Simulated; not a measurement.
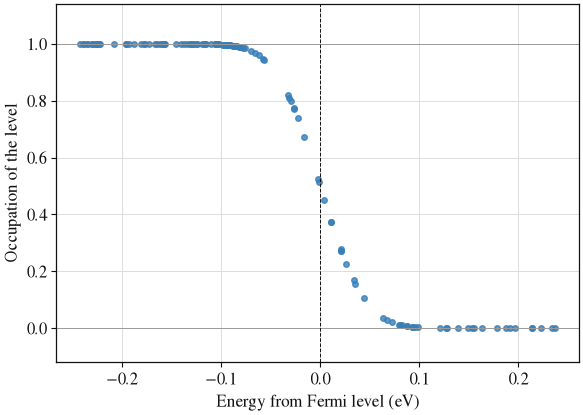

Occupations of the one-electron levels of the k mesh against their energy, from a run on ErGa$_{2}$, space group P6/mmm, 3 atoms in the cell, with the program.

### Which smearing scheme was used (Fermi-Dirac, Gaussian, Methfessel-Paxton or cold), and about what width?

Gaussian smearing with a width of 0.05 eV. The occupations stay between 0 and 1 and die off fast, as an error function; the slope at the Fermi level is 1/(√π × width).

Time and hardware: the run behind this (3 atoms in its input) took 92 s on 4 threads of Arm Neoverse V1, with a peak memory of 0.5 GiB. The host was shared, and the program was a development build.
